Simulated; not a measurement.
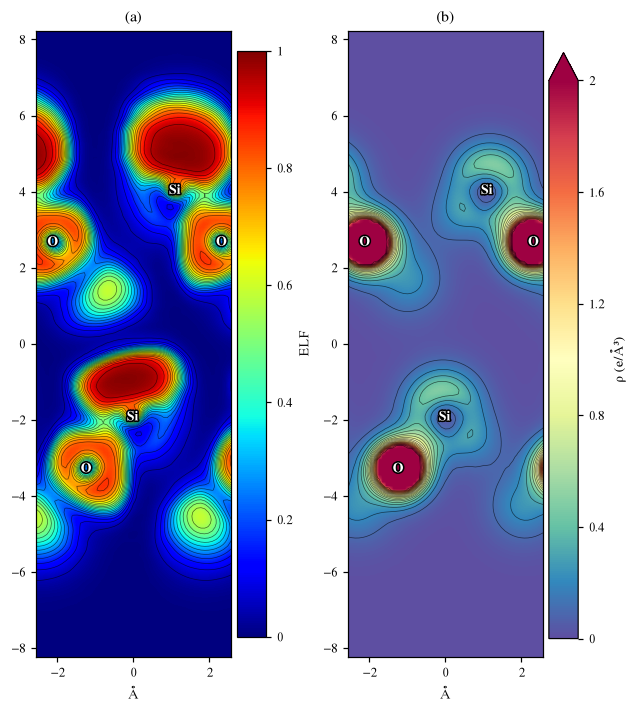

Figure 1: SiO (slab). (a) electron localisation function; (b) valence electron density on the (010) plane of the calculation cell, a cut from vacuum to vacuum.

Computed with an electronic-structure code, DFT PBE+D3(BJ), scalar-relativistic, plane waves, PAW.

Core electrons are frozen (PAW), and the valence fields are smoothed inside the atomic spheres.

> Interpret the plot.

The plane passes through Si and O nuclei.
Si–O (1.83 Å): the density is about 0.8 e/Å³ at the midpoint; the ELF peaks at about 0.85 between the atoms: a polar covalent bond.
The density dies away to nearly zero in the vacuum.
The ELF also peaks beside O and Si, away from the bonds: lone-pair regions.

> Does the calculation give a band gap?

It is gapped, with a Kohn–Sham gap of 1.3 eV on the k-point mesh (the band edges may lie off the mesh, which would make the gap smaller).

Time and hardware: the PBE+D3(BJ) single point behind this (8 atoms in its input) needed 21 s of wall time on one thread of Arm Neoverse V1, with a peak memory of 0.44 GiB. The host was shared, so the time is rough. The program was a development build.
